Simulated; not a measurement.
BH₆NOSi (SMILES BO[SiH2]N)

Input file:

```
crystal:
  periodic: [false, false, false]
  atoms:
    - { symbol: B, position_ang: [-1.6393, 0.9969, 0.0834] }
    - { symbol: O, position_ang: [-1.0379, -0.2632, 0.1897] }
    - { symbol: Si, position_ang: [0.6018, 0.0359, -0.1191] }
    - { symbol: "N", position_ang: [1.6117, -1.4942, 0.0125] }
    - { symbol: H, position_ang: [-1.8309, 1.7143, 1.0101] }
    - { symbol: H, position_ang: [-2.1285, 1.4066, -0.9696] }
    - { symbol: H, position_ang: [1.1921, 0.9815, 0.8952] }
    - { symbol: H, position_ang: [0.8564, 0.6075, -1.4626] }
    - { symbol: H, position_ang: [1.1086, -2.146, -0.6275] }
    - { symbol: H, position_ang: [1.3491, -1.8905, 0.9908] }
basis:
  gaussian: { orbitals: cc-pVDZ }
hamiltonian:
  xc: lda
relax:
  f_tol: 0.015
  max_steps: 40
output:
  orbitals: {}
```

Run with:

```sh
dft run input.yaml --threads 1 --pin off --max-ram 2048MiB --backend cpu --events-out ev --progress --plain --runs-dir out
```

The fields are those of the relaxed geometry.

The calculation used RKS LDA/cc-pVDZ.

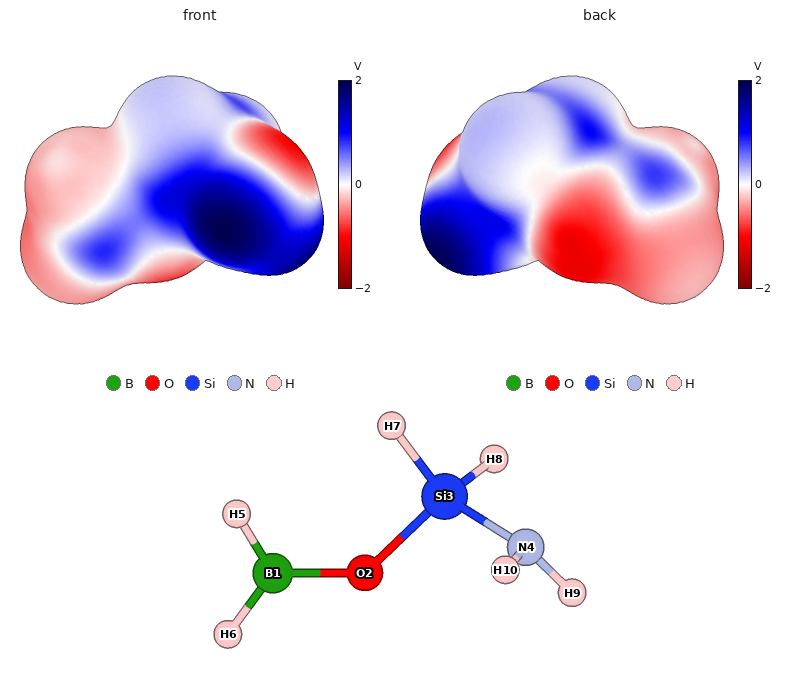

Figure 1. The electrostatic potential painted on the density surface at 0.002 e/bohr³, seen from the front and from behind; red is negative and blue positive. The bare structure is drawn below in the same view.

Q: Describe the electrostatic potential map.

A: The most negative region (about −1.1 V) lies over O2, the most positive (about +1.9 V) over H9 and H10. O2 is a likely acceptor of a hydrogen bond.

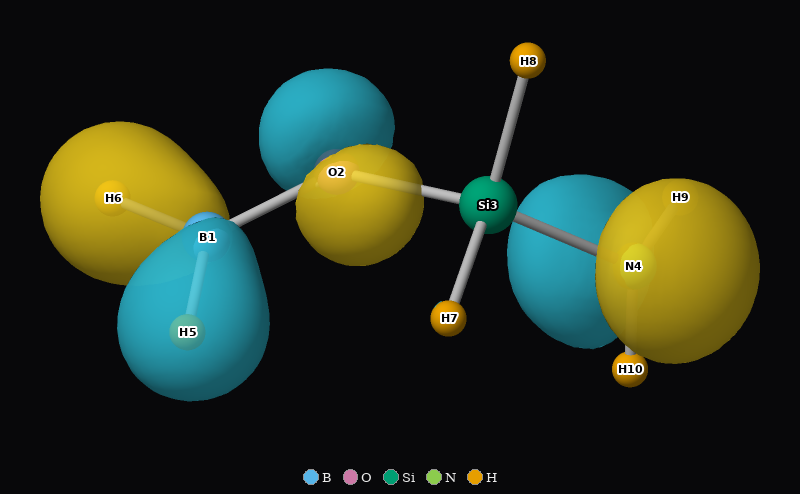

Figure 2. The HOMO at ±0.15 Å⁻³ᐟ² (yellow and cyan are the two phases), seen from one side.

Q: Describe this orbital and give its energy.

A: By Hirshfeld shares it lies mainly on N4 (about 35 %), O2 (about 20 %), B1 (about 15 %), H6 (about 10 %) and H5 (about 10 %). Its energy is −6.43 eV.

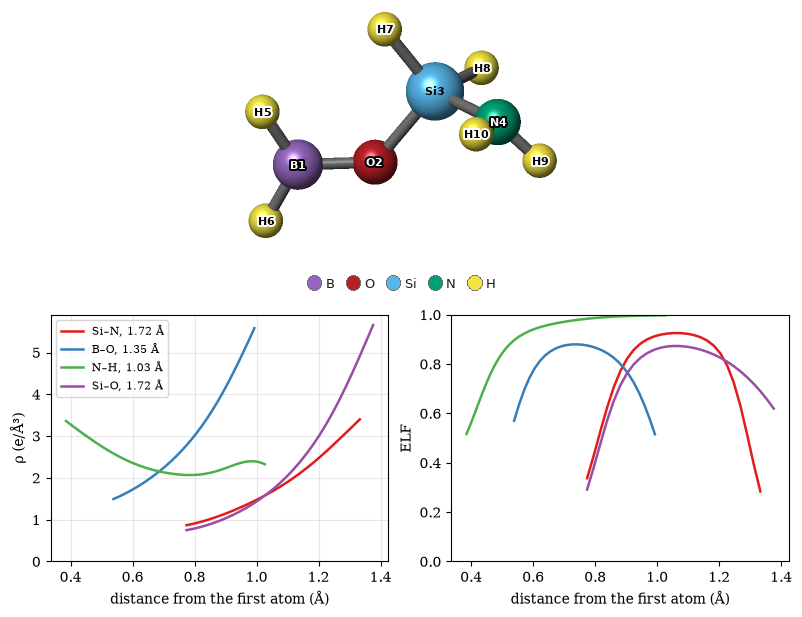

Figure 3. Electron density and electron localisation function along straight lines between neighbouring atoms. The curves leave out the atomic cores. The structure is drawn too.

Q: Compare the contacts.

A: Si–N (1.72 Å): ρ is about 1 e/Å³ halfway; the ELF peaks at about 0.95 between the atoms (a shared but strongly polarised pair).
B–O (1.35 Å): the density is about 2.1 e/Å³ at the midpoint; the ELF peaks at about 0.90 between the atoms: a shared but strongly polarised pair.
N–H (1.03 Å): the density is about 2.7 e/Å³ at the midpoint; the ELF climbs to about 1 towards the hydrogen, as it does in any bond to H; a covalent bond by its length.
Si–O (1.72 Å): the density is about 0.92 e/Å³ at the midpoint; the ELF peaks at about 0.85 between the atoms: a shared but strongly polarised pair.

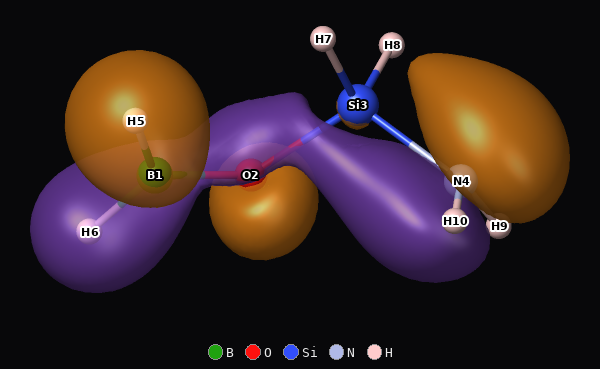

Figure 4. The HOMO−1 at ±0.1 Å⁻³ᐟ² (orange and purple are the two phases), seen across its widest extent.

Q: Describe this orbital and give its energy.

A: It lies mainly on N4 (about 40 %), O2 (about 15 %), B1 (about 15 %), H5 (about 10 %), Si3 (about 10 %) and H6 (about 5 %). Its energy is −6.73 eV.

Cost: the LDA/cc-pVDZ relaxation behind this (10 atoms in its input) took 32 s of wall time on one thread of Arm Neoverse V2. The host was shared, so the time is rough. The program was a development build.
